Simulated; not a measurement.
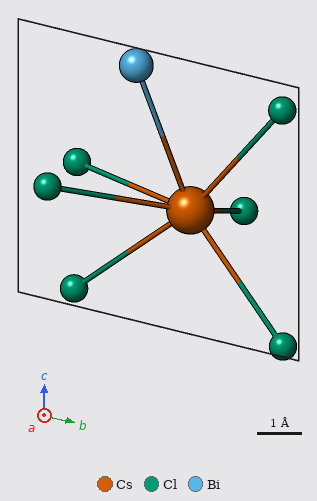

Starting frame of a dynamics run of an amorphous cell of composition CsBiCl₆ (8 atoms in the cell). Style: ball-and-stick. Shown: the simulation cell, along the a axis. Bonds to atoms that aren't drawn are left out.

Theory: DFT, PAW plane waves, PBE.

Input file:
```yaml
crystal:
  lattice:
    - [6.925772, 0.189469, -0.381109]
    - [-0.201666, 6.504492, -0.897668]
    - [-0.266131, -0.652291, 6.199689]
  atoms:
    - { symbol: Cs, position: [0.606738, 0.613632, 0.453553] }
    - { symbol: Cl, position: [0.96979, 0.941234, 0.902109] }
    - { symbol: Cl, position: [0.863739, 0.104312, 0.412391] }
    - { symbol: Cl, position: [0.252838, 0.209473, 0.528729] }
    - { symbol: Cl, position: [0.117355, 0.805017, 0.499558] }
    - { symbol: Cl, position: [0.603958, 0.943776, 0.038319] }
    - { symbol: Cl, position: [0.291628, 0.199037, 0.062975] }
    - { symbol: Bi, position: [0.929576, 0.420845, 0.935604] }
kpoints:
  mp_grid: { grid: [2, 3, 3] }
magnetization:
  spin_polarized: false
scf:
  occupations: { method: cold, width: 0.15 }
hamiltonian:
  pseudopotentials: { kind: paw }
  xc: pbe
basis:
  ecutwfc: 420
md:
  timestep: 0.5
  n_steps: 40
  ensemble: nvt_nose_hoover
  temperature: 100.0
  initial_velocities: maxwell_boltzmann
  seed: 566457
```

Launched with:
```bash
dft run input.yaml --threads 2 --pin off --max-ram 2560MiB --backend cpu --events-out ev --progress --plain --runs-dir out
```

**Predict how the run goes.**

Over the second half the temperature averages 534 K (spread ±150 K). That is above the set 100 K, because the structure releases potential energy faster than the thermostat removes it. The potential energy still changes at the end, so equilibrium isn't shown. The potential energy in the second half lies on average 50.2 meV per atom below the first frame. In the second half of the run the atoms are, in the root-mean-square, this far from where they began (common drift taken out): Cl 0.06 Å, Bi 0.03 Å, Cs 0.02 Å. The run lasts only 20 fs, too short to tell vibration from diffusion.

Along the run (each row but the first and the last is the mean over the interval that it begins):

```csv
time (fs),potential energy (meV/atom),T (K)
0.0,0.0,100
3.0,-4.7,142
6.0,-12.7,212
9.0,-24.2,313
12.0,-39.0,441
15.0,-56.7,591
18.0,-68.1,684
```

The paths of the atoms, magnified 5 times:

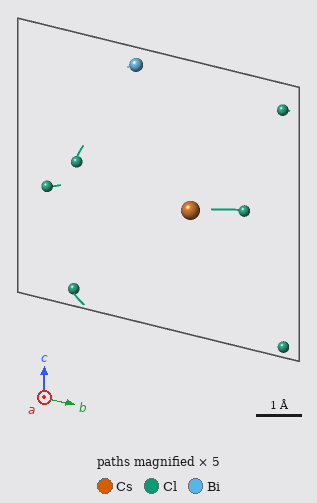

Limits of the set-up: the k-point mesh may be coarse for a cell with partly filled bands; the periodic images lie only 6.2 Å apart, so the values are limited by the cell's size.

Cost: 3.9 min on 2 threads of Arm Neoverse N1 (shared host), peak memory 0.58 GiB.
